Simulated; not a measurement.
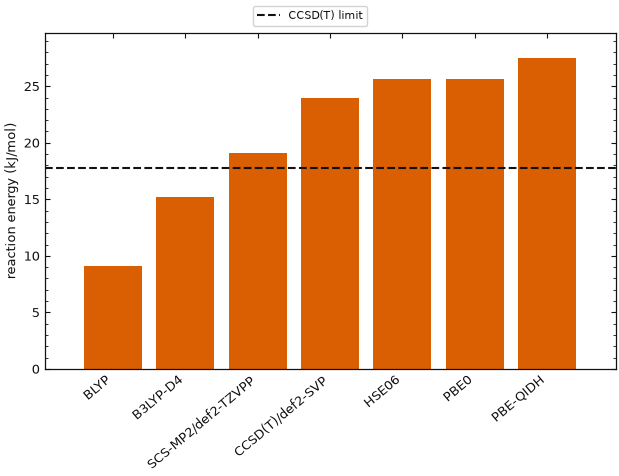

Electronic reaction energy of C₃H₈Si (CC(C)[SiH]) [singlet] + InH₃S ([SH][InH2]) → CH₅InS (C[S][InH2]) + C₂H₆Si (CC[SiH]) [singlet] (SMILES in brackets) at several levels (functionals in def2-TZVPP unless a basis is named), isolated molecules at PBE0-D4 triple-zeta geometries, minima by their frequencies, no zero-point or thermal terms. The line is frozen-core CCSD(T) at the basis limit (MP2 extrapolated from triple and quadruple zeta, plus CCSD(T) less MP2 in a smaller set). PBE-QIDH holds a correlation term that converges slowly with the basis, so part of the distance to the limit is basis error. No dispersion term is added to BLYP, HSE06, PBE0 and PBE-QIDH. The distance of SCS-MP2/def2-TZVPP and CCSD(T)/def2-SVP to the limit includes basis error. Core potentials past Kr.

### Which level comes closest to the line (CCSD(T) limit), and which misses most?

Closest SCS-MP2/def2-TZVPP (19.1 kJ/mol), against 17.8 kJ/mol; farthest PBE-QIDH (27.5 kJ/mol).

### Give the values.

```csv
level,kJ/mol,less CCSD(T) limit
BLYP,9.1,−8.7
B3LYP-D4,15.2,−2.6
SCS-MP2/def2-TZVPP,19.1,1.3
CCSD(T)/def2-SVP,23.9,6.1
HSE06,25.6,7.8
PBE0,25.7,7.9
PBE-QIDH,27.5,9.7
CCSD(T) limit,17.8,0.0
```

Caveats: outer-core shells are correlated without core-valence functions, which makes the correlated values less sure; spin-orbit coupling is left out, and with In it can shift these values.
